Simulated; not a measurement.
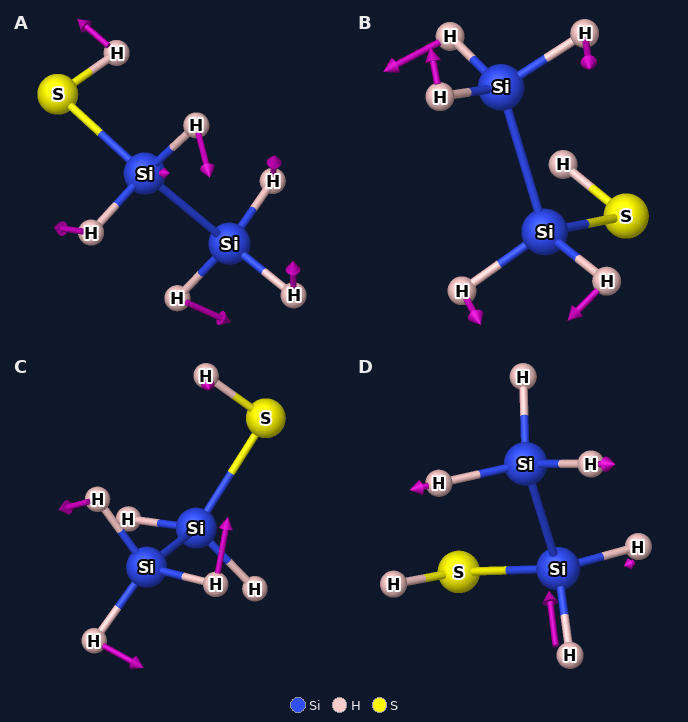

4 normal modes of one molecule or complex, as arrows. Harmonic vibrations computed with RKS PBE0-D4/def2-TZVP at a stationary point of the same level.

**Match the panels to the wavenumbers 117 cm⁻¹, 543 cm⁻¹, 940 cm⁻¹, 2202 cm⁻¹.**

A: 543 cm⁻¹, angle bending
B: 940 cm⁻¹, H–Si–H bending
C: 117 cm⁻¹, a torsion or out-of-plane motion in which bond lengths and bond angles hardly change
D: 2202 cm⁻¹, Si–H stretching

Cost: a run of the PBE0-D4/def2-TZVP vibrational analysis behind this (9 atoms in its input) needed 61 s of wall time on 4 threads of Arm Neoverse V1. The host was shared with other jobs. The program was a development build.
